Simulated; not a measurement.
C9H7N (SMILES c1ccc2cnccc2c1)

Input

```
crystal:
  periodic: [false, false, false]
  atoms:
    - {symbol: C, position_ang: [1.189307, -1.709935, 1.006499]}
    - {symbol: C, position_ang: [1.930184, -1.332582, -0.131488]}
    - {symbol: C, position_ang: [1.478488, -0.330635, -0.944941]}
    - {symbol: C, position_ang: [0.269200, 0.330535, -0.650014]}
    - {symbol: C, position_ang: [-0.245457, 1.372575, -1.454876]}
    - {symbol: N, position_ang: [-1.360614, 2.007685, -1.214273]}
    - {symbol: C, position_ang: [-2.065432, 1.639388, -0.120358]}
    - {symbol: C, position_ang: [-1.677989, 0.648936, 0.737755]}
    - {symbol: C, position_ang: [-0.476945, -0.047095, 0.492975]}
    - {symbol: C, position_ang: [0.012734, -1.084289, 1.314937]}
    - {symbol: H, position_ang: [1.560134, -2.506197, 1.641950]}
    - {symbol: H, position_ang: [2.859866, -1.841724, -0.357190]}
    - {symbol: H, position_ang: [2.041181, -0.032366, -1.823346]}
    - {symbol: H, position_ang: [0.314105, 1.676747, -2.338469]}
    - {symbol: H, position_ang: [-2.986905, 2.187433, 0.049867]}
    - {symbol: H, position_ang: [-2.286070, 0.397994, 1.599768]}
    - {symbol: H, position_ang: [-0.555778, -1.376461, 2.191197]}
basis:
  gaussian: {orbitals: def2-TZVPP}
hamiltonian: {xc: pbe0, dispersion: d4}
output: {orbitals: {seedname: orbitals}}
```

Run with:

```sh
dft run in.yaml --threads 2 --pin off --events-out ev --progress --plain --max-ram 20480MiB --backend cuda --devices 0, --max-vram 18GiB
```

Geometry: PBE0-D4/def2-TZVP.

All numbers below come from an electronic-structure code, RKS PBE0-D4/def2-TZVPP.

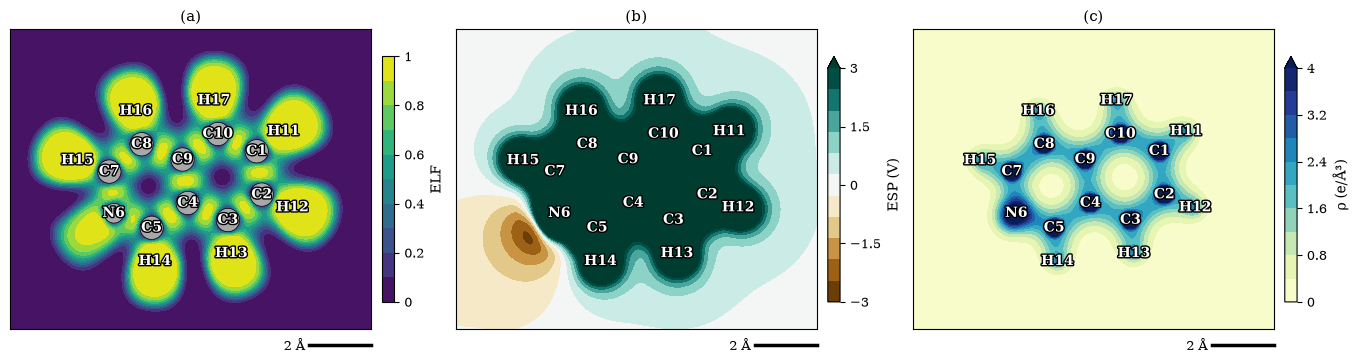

Figure 1. (a) ELF; (b) electrostatic potential; (c) total electron density on the molecular plane. Grey discs cover the atomic cores in the ELF map.

Describe what can be read from this map.

Answer. Atoms in the plane: C, N and H. C–N (1.31 Å): the density is about 2.7 e/Å³ at the midpoint; the ELF peaks at about 0.90 between the atoms: a covalent bond. C–C (1.37 Å): ρ at the midpoint is about 2.3 e/Å³; the ELF peaks at about 0.95 between the atoms: localised, covalent bonding. C–H (1.08 Å): the density is about 2.1 e/Å³ at the midpoint; the ELF climbs to about 1 towards the hydrogen, as it does in any bond to H: a covalent bond by its length. C–N (1.35 Å): ρ at the midpoint is about 2.4 e/Å³; the ELF peaks at about 0.90 between the atoms: a covalent bond. C–C (1.41 Å): ρ is about 2.1 e/Å³ halfway; the ELF peaks at about 0.95 between the atoms; a covalent bond. The ELF also peaks beside N6, away from the bonds: lone-pair regions. In this plane, outside the dense part of the molecule, the potential is most negative (−2.6 V) near N6.

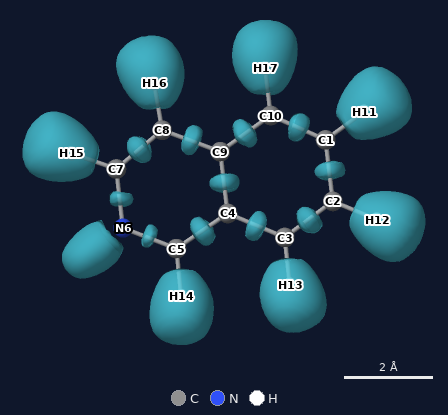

Figure 2. Isosurface of the ELF at 0.85 (cyan), seen across its widest extent. Core shells and regions of very low density are left out.

Identify the bonds, lone pairs and shells in this picture.

Answer. The ELF exceeds this value in nine regions between bonded C–C atoms (shared pairs), two regions between bonded C–N atoms (shared pairs), seven regions around hydrogen nuclei and one lobe on N, pointing away from the bonds (lone pairs).

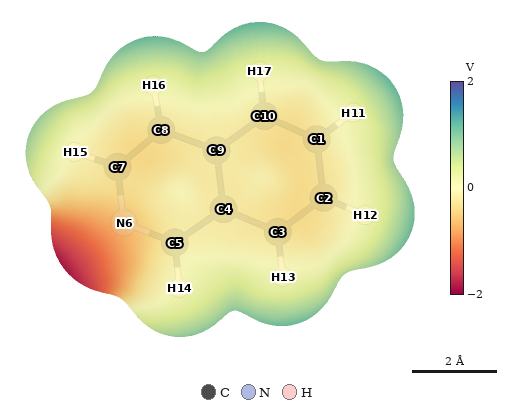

Figure 3. The molecular electrostatic potential painted on the density surface at 0.002 e/bohr³, seen across its widest extent; red is negative and blue positive.

Which sites attract a positive test charge, and which a negative one?

Answer. A positive charge is drawn to the negative regions and a negative charge to the positive ones. The most negative region (about −1.8 V) lies over N6, the most positive (about +1.1 V) over the H atoms. N6 is a likely acceptor of a hydrogen bond.

Cost: the PBE0-D4/def2-TZVPP single point behind this (17 atoms in its input) needed 3.3 s (wall time) on one NVIDIA H100 GPU, with 2 threads of AMD EPYC 7R13. The host and GPU were shared, so the time is rough. The program was a development build.
